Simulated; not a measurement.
# Geometry relaxation, with input and output: PtHS₂ (part 1 of 2)

PtHS₂ (slab, 4 atoms in the cell), computed with DFT PBE+D3(BJ), scalar-relativistic, plane waves, PAW, spin-polarised.

The input holds or restrains some coordinates. Figures and captions count atoms from 1; the log counts them from 0 in places.

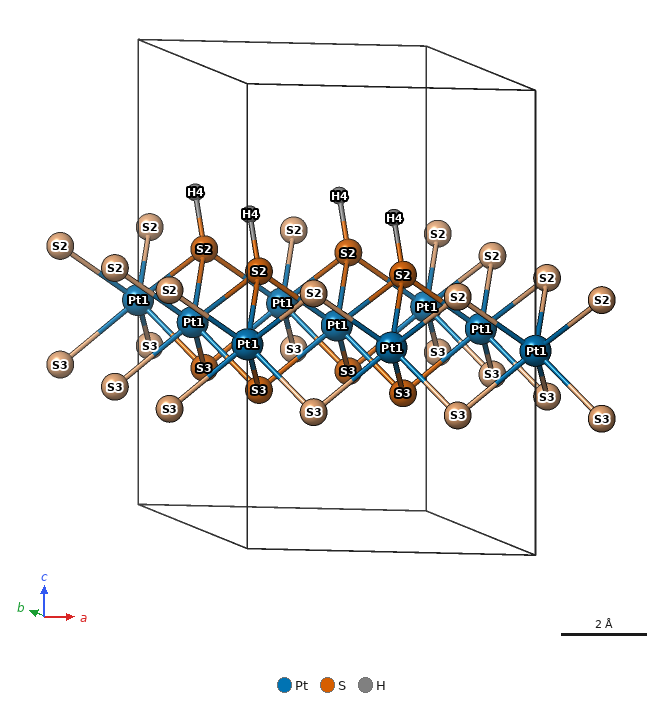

Fig. 1: The starting structure (ball-and-stick view of the 2 × 2 repeat of the cell, with the vacuum cut short, seen slightly off an axis; neighbours outside the cell are drawn fainter; atoms are numbered from 1 in the order of the input). Near neighbours in the crystal (not all of them lie inside the picture): Pt has 6 S at 2.43 Å; S has 1 H at 1.39 Å and 3 Pt at 2.43 Å; S has 3 Pt at 2.43 Å; H has 1 S at 1.39 Å.

## Key numbers

| quantity | value |
| --- | --- |
| outcome | converged under the restraints of the input |
| electrons treated | 31 |
| free energy | −14342.5819 eV |
| work function, top face | 3.57 eV |
| work function, bottom face | 5.41 eV |
| Fermi energy | 0.351 eV |
| gap on the k-point mesh | none (metallic) |
| net moment of the cell | 0.00 μB |
| integrated absolute moment | 0.00 μB |
| final volume | 186.62 Å³ |
| work function (upper face) | 3.57 eV |
| largest force (length of the vector) at the end, held atoms and coordinates included | 1.405 eV/Å |
| hardware | 1 thread of AMD EPYC (Zen 5), 32 GiB of memory available, shared host |
| wall time | 28 s |
| peak memory | 0.65 GiB |

## Notes

The program warns: some starting moments were not kept. Spin–orbit coupling is left out, which matters for Pt.

## Input file
```yaml
crystal:
  lattice:
    - [3.4282864033, 0.0, 0.0]
    - [-1.7141432016, 2.9689831167, 0.0]
    - [0.0, 0.0, 18.3350130308]
  atoms:
    - { symbol: Pt, position: [0.0, 0.0, 0.2954732842] }
    - { symbol: S, position: [0.3333333333, 0.6666666667, 0.3727847381] }
    - { symbol: S, position: [0.3333333333, 0.6666666667, 0.2181618302] }
    - { symbol: H, position: [0.3333333333, 0.8333333333, 0.4421465436], spin: 1.0 }
basis:
  ecutwfc: 420
kpoints:
  mp_grid: { grid: [9, 9, 1] }
hamiltonian:
  xc: pbe
  dispersion: d3bj
scf:
  occupations: { method: gaussian, width: 0.1 }
output:
  forces: true
  eigenvalues: true
  populations: true
magnetization:
  spin_polarized: true
relax:
  adjacent_minimum: "off"
  f_tol: 0.025
  max_steps: 16
  constraints: [{ sites: [0, 1, 2] }, { sites: [3], fix: xy }]
efield:
  axis: 3
  dipole_correction: true
  ramp_width: 0.04
```

Launched with:
```bash
dft run input.yaml --threads 1 --pin off --max-ram 3072MiB --backend cpu --events-out ev --progress --plain --runs-dir out
```

## Log
```
Engine: dft, x86_64-unknown-linux-gnu
Pseudopotentials: kind: paw
Pseudopotential: Pt, paw, valence charge 18, recommended cutoff 420 eV (normal), Pt.paw
Pseudopotential: S, paw, valence charge 6, recommended cutoff 420 eV (normal), S.paw
Pseudopotential: H, paw, valence charge 1, recommended cutoff 420 eV (normal), H.paw
Functional definition: PBE
  parameter kappa = 0.804
  parameter beta = 0.06672455060314922
  exchange = pbe_x(kappa = kappa, mu = beta*pi^2/3)
  correlation = pbe_c(beta = beta)
Crystal: 4 atoms, lattice volume = 186.623 Å³
Basis set: ecut = 420 eV, 3637 PW (Γ), exchange–correlation on 48×48×250 points (8 copies of the dense FFT grid, shifted against one another)
Bands: 20, of which v1, the nominal top of the filled ones, is band 16 counted from 1 (15 counted from 0)
Symmetry: 1 space group operations
k-points: 41 of 81 (time reversal used)
Non-local potential: Pt, projectors of the file, l = 0: 3, l = 1: 2, l = 2: 2, l = 3: 1
Non-local potential: S, projectors of the file, l = 0: 2, l = 1: 2, l = 2: 2
Non-local potential: H, projectors of the file, l = 0: 2, l = 1: 1
PAW form: soft (Blöchl's): semilocal exchange-correlation on the pseudo side does not see the compensation charge
PAW one-centre angular grid: Pt, 590 points (default); XC on 64 Gauss nodes
PAW one-centre angular grid: S, 110 points (default); XC on 64 Gauss nodes
PAW one-centre angular grid: H, 110 points (default); XC on 64 Gauss nodes
Initial density: superposition of atomic densities (neutral atoms: chi_scale 0, normalization atom)
Starting moments: Σ|m| = 1 μB on 1 of 4 sites
Initial wavefunctions: pseudopotential atomic-orbital guess
Functional: x = pbe(κ = 0.804, μ = 0.2195149727645171), c = pbe(β = 0.06672455060314922)
SCF iter   1: F=—  HF=-14342.848051 eV  |F-HF|=—  |Δ(HF+E_count)|=         —  Δρ=2.90e-2 (↑2.31e-2 ↓2.90e-2)  dr2=5.08e0  dr2_m=2.26e-1  M=0.260 μB ∫|m|=0.445 μB  β_m=0.30  ethr=3.10e-3  p=-0.000 e·Å  D=-1.52e-7 V/Å  ΔV_dip=0.00 eV  dr2_dipole=1.12e-1  V_vac-E_F(+/−)=4.65/4.65 eV  ⟨swp⟩=7.4  Hψ=9873  notcnv=0
efield: sawtooth ramp at fractional position 0.8102 (placed from the atoms, in the widest stretch of the axis that holds none; the zero of the levels goes with the place), width 0.0400; the density the first Hamiltonian is built on has a dipole p = -0.000 e·Å; the dipole correction subtracts the counter field D = -1.52e-7 V/Å, which shifts the + side's vacuum level by +0.00 eV against the − side's; the planar-averaged density in the ramp window peaks in size at 5.7e-7 e/Å³
preconditioner: auto → LDOS  [metal: Δε(μ)=0.004 eV  Ē_g=9.148 eV  σ=0.100 eV  W_gap=0.02  n_scr=10 (ndim 8)  ℏωp=13.0 eV  f_vac=0.623  D(μ)=2.73/eV (n_scr^D=8)]
spin=Collinear: LDOS preconditioning applied to the charge; magnetization (m = ρ↑ − ρ↓) channel mixes plain (no charge-response kernel on spin).
SCF iter   2: F=—  HF=-14342.754757 eV  |F-HF|=—  |Δ(HF+E_count)|=   9.33e-2  Δρ=2.22e-2 (↑1.72e-2 ↓2.22e-2)  dr2=3.18e0  dr2_m=1.41e-1  M=0.235 μB ∫|m|=0.364 μB  β_m=0.30  ethr=3.10e-3  p=0.029 e·Å  D=2.77e-2 V/Å  ΔV_dip=-0.51 eV  dr2_dipole=5.82e-2  V_vac-E_F(+/−)=4.21/4.71 eV  ⟨swp⟩=2.2  Hψ=3050  notcnv=0  defer=2  κ⁻¹=1.0e0(r=1)
SCF iter   3: F=—  HF=-14342.444171 eV  |F-HF|=—  |Δ(HF+E_count)|=   3.11e-1  Δρ=1.04e-2 (↑8.78e-3 ↓1.04e-2)  dr2=5.70e-1  dr2_m=8.68e-2  M=0.206 μB ∫|m|=0.302 μB  β_m=0.30  ethr=3.10e-3  p=0.097 e·Å  D=9.44e-2 V/Å  ΔV_dip=-1.73 eV  dr2_dipole=2.67e-2  V_vac-E_F(+/−)=3.18/4.91 eV  ⟨swp⟩=3.3  Hψ=4758  notcnv=0  defer=2  κ⁻¹=1.5e-2(r=2)
SCF iter   4: F=—  HF=-14342.485286 eV  |F-HF|=—  |Δ(HF+E_count)|=   4.11e-2  Δρ=7.58e-3 (↑6.55e-3 ↓7.58e-3)  dr2=2.32e-1  dr2_m=5.53e-2  M=0.176 μB ∫|m|=0.248 μB  β_m=0.30  ethr=1.84e-3  p=0.103 e·Å  D=1.00e-1 V/Å  ΔV_dip=-1.84 eV  dr2_dipole=8.90e-3  V_vac-E_F(+/−)=3.22/5.05 eV  ⟨swp⟩=2.0  Hψ=2020  notcnv=0  defer=2  κ⁻¹=1.2e-2(r=3)
SCF iter   5: F=—  HF=-14342.518409 eV  |F-HF|=—  |Δ(HF+E_count)|=   3.31e-2  Δρ=4.95e-3 (↑4.95e-3 ↓4.71e-3)  dr2=3.18e-2  dr2_m=3.33e-2  M=0.155 μB ∫|m|=0.215 μB  β_m=0.30  ethr=7.48e-4  p=0.109 e·Å  D=1.06e-1 V/Å  ΔV_dip=-1.94 eV  dr2_dipole=6.25e-4  V_vac-E_F(+/−)=3.33/5.26 eV  ⟨swp⟩=3.0  Hψ=2318  notcnv=0  defer=2  κ⁻¹=1.3e-3(r=4)
SCF iter   6: F=—  HF=-14342.542981 eV  |F-HF|=—  |Δ(HF+E_count)|=   2.46e-2  Δρ=3.81e-3 (↑3.81e-3 ↓3.34e-3)  dr2=5.76e-3  dr2_m=2.06e-2  M=0.136 μB ∫|m|=0.185 μB  β_m=0.30  ethr=1.03e-4  p=0.109 e·Å  D=1.06e-1 V/Å  ΔV_dip=-1.94 eV  dr2_dipole=1.50e-5  V_vac-E_F(+/−)=3.44/5.38 eV  ⟨swp⟩=2.1  Hψ=3260  notcnv=0  defer=4  κ⁻¹=8.6e-5(r=5)
SCF iter   7: F=—  HF=-14342.556767 eV  |F-HF|=—  |Δ(HF+E_count)|=   1.38e-2  Δρ=2.76e-3 (↑2.74e-3 ↓2.76e-3)  dr2=8.81e-4  dr2_m=1.26e-2  M=0.118 μB ∫|m|=0.159 μB  β_m=0.30  ethr=1.86e-5  p=0.104 e·Å  D=1.01e-1 V/Å  ΔV_dip=-1.85 eV  dr2_dipole=1.80e-8  V_vac-E_F(+/−)=3.54/5.39 eV  ⟨swp⟩=2.0  Hψ=2787  notcnv=0  defer=4  κ⁻¹=4.3e-5(r=6)
SCF iter   8: F=—  HF=-14342.566095 eV  |F-HF|=—  |Δ(HF+E_count)|=   9.33e-3  Δρ=2.15e-3 (↑2.13e-3 ↓2.15e-3)  dr2=1.51e-4  dr2_m=7.83e-3  M=0.103 μB ∫|m|=0.137 μB  β_m=0.60  ethr=2.84e-6  p=0.105 e·Å  D=1.01e-1 V/Å  ΔV_dip=-1.86 eV  dr2_dipole=4.61e-6  V_vac-E_F(+/−)=3.54/5.40 eV  ⟨swp⟩=2.2  Hψ=2824  notcnv=0  defer=4
Mixer restart at iter 8: flushing history
spin-set hold released at iteration 8 (site moments contracting): the magnetisation degrees of freedom join the quasi-Newton model from the next iteration; the mixer history was flushed
SCF iter   9: F=—  HF=-14342.575797 eV  |F-HF|=—  |Δ(HF+E_count)|=   9.70e-3  Δρ=1.30e-3 (↑1.25e-3 ↓1.30e-3)  dr2=1.21e-4  dr2_m=2.76e-3  M=0.079 μB ∫|m|=0.103 μB  β_m=0.52  ethr=4.86e-7  p=0.104 e·Å  D=1.01e-1 V/Å  ΔV_dip=-1.85 eV  dr2_dipole=6.50e-6  V_vac-E_F(+/−)=3.54/5.40 eV  ⟨swp⟩=3.0  Hψ=3324  notcnv=0  defer=4
density mixer auto → msr1: a metal under ldos (density of states about μ 1.30 of a free-electron gas's, 10 screened modes)
SCF iter  10: F=—  HF=-14342.581343 eV  |F-HF|=—  |Δ(HF+E_count)|=   5.55e-3  Δρ=3.64e-4 (↑3.64e-4 ↓3.36e-4)  dr2=1.71e-5  dr2_m=2.08e-4  M=0.038 μB ∫|m|=0.045 μB  β_m=0.76  ethr=3.89e-7  p=0.104 e·Å  D=1.01e-1 V/Å  ΔV_dip=-1.84 eV  dr2_dipole=9.22e-7  V_vac-E_F(+/−)=3.56/5.40 eV  ⟨swp⟩=3.0  Hψ=3844  notcnv=0  defer=4
SCF iter  11: F=—  HF=-14342.581782 eV  |F-HF|=—  |Δ(HF+E_count)|=   4.39e-4  Δρ=1.40e-4 (↑1.35e-4 ↓1.40e-4)  dr2=6.82e-6  dr2_m=3.10e-5  M=0.017 μB ∫|m|=0.019 μB  β_m=0.88  ethr=5.04e-8  p=0.104 e·Å  D=1.00e-1 V/Å  ΔV_dip=-1.84 eV  dr2_dipole=1.51e-7  V_vac-E_F(+/−)=3.56/5.40 eV  ⟨swp⟩=12.2  Hψ=9877  notcnv=0
SCF iter  12: F=—  HF=-14342.581827 eV  |F-HF|=—  |Δ(HF+E_count)|=   4.53e-5  Δρ=5.82e-5 (↑5.82e-5 ↓5.36e-5)  dr2=3.08e-6  dr2_m=4.79e-6  M=0.006 μB ∫|m|=0.007 μB  β_m=0.94  ethr=2.20e-8  p=0.104 e·Å  D=1.00e-1 V/Å  ΔV_dip=-1.84 eV  dr2_dipole=1.10e-8  V_vac-E_F(+/−)=3.57/5.41 eV  ⟨swp⟩=8.4  Hψ=7951  notcnv=0
SCF iter  13: F=—  HF=-14342.581835 eV  |F-HF|=—  |Δ(HF+E_count)|=   7.81e-6  Δρ=2.04e-5 (↑1.82e-5 ↓2.04e-5)  dr2=2.38e-6  dr2_m=2.80e-7  M=0.001 μB ∫|m|=0.001 μB  β_m=0.83  ethr=9.95e-9  p=0.104 e·Å  D=1.00e-1 V/Å  ΔV_dip=-1.84 eV  dr2_dipole=2.05e-8  V_vac-E_F(+/−)=3.57/5.41 eV  ⟨swp⟩=6.6  Hψ=7245  notcnv=0
SCF iter  14: F=—  HF=-14342.581835 eV  |F-HF|=—  |Δ(HF+E_count)|=   6.95e-8  Δρ=5.31e-6 (↑4.45e-6 ↓5.31e-6)  dr2=1.11e-7  dr2_m=2.77e-8  M=0.000 μB ∫|m|=0.000 μB  β_m=0.83  ethr=7.67e-9  p=0.104 e·Å  D=1.00e-1 V/Å  ΔV_dip=-1.84 eV  dr2_dipole=6.23e-10  V_vac-E_F(+/−)=3.57/5.41 eV  ⟨swp⟩=7.4  Hψ=6599  notcnv=0
SCF iter  15: F=-14342.581835 eV  HF=-14342.581835 eV  |F-HF|=3.06e-9  |Δ(HF+E_count)|=   8.15e-8  Δρ=1.96e-6 (↑1.83e-6 ↓1.96e-6)  dr2=1.09e-8  dr2_m=4.22e-9  M=0.000 μB ∫|m|=0.000 μB  ethr=3.57e-10  p=0.104 e·Å  D=1.00e-1 V/Å  ΔV_dip=-1.84 eV  dr2_dipole=8.77e-10  V_vac-E_F(+/−)=3.57/5.41 eV  ⟨swp⟩=4.8  Hψ=4649  notcnv=0
WARN: the starting moments were not kept: the SCF closed with an absolute magnetisation of 2.0e-4 μB, where they sum to 1 μB in size (1 site). That is at most 0.1 of that sum. Measured as dr2_m measures the in/out step, that magnetisation stands 4.7e-9 eV from none, at or under the dr2_threshold of 1.6e-5 eV: it is no larger than a step whose dr2_m would equal this threshold. The system may hold no moment; this SCF shows only that its start led to no more than that. To try another start: raise the starting moments (crystal.atoms[].spin, magnetization.per_species, magnetization.initial_magnetization, or on a non-collinear deck that types none of these the spinor_matrix: blocks that start its atoms; where the total moment is fixed, keep their sum and leave initial_magnetization as it is; typed ones take the place of any that the run laid by itself, positive ones on a crystal's lanthanoids without a Hubbard term where scf.initial_density.shell_occupations: [] is typed) or, if the notice of its spin-set hold's release reads "site moments contracting" or "site moments show no strong build", lengthen the hold (scf.mixing.spin_hold: { on: { confirm: 4 } }). Each may lead to a state that holds a moment. A second SCF, from the converged charge density, with the starting moments and any scf.initial_density.shell_occupations laid on it anew, would have followed, and was not run: the deck does not ask for one (magnetization.retry_lost_moments is false, the default). To let it run, set magnetization.retry_lost_moments: true and run the deck again, where that key's refused combinations let it; where memory then withholds it, that run's warning says so.
SCF 1 converged in 15 iterations: F = -14342.581835 eV  dr2 = 1.09e-8
  greatest PAW one-centre occupation: 1.000 electrons in one spin orbital (limit 2), on the Pt atom at site 0 (counted from 0), in its partial waves of l = 0
```
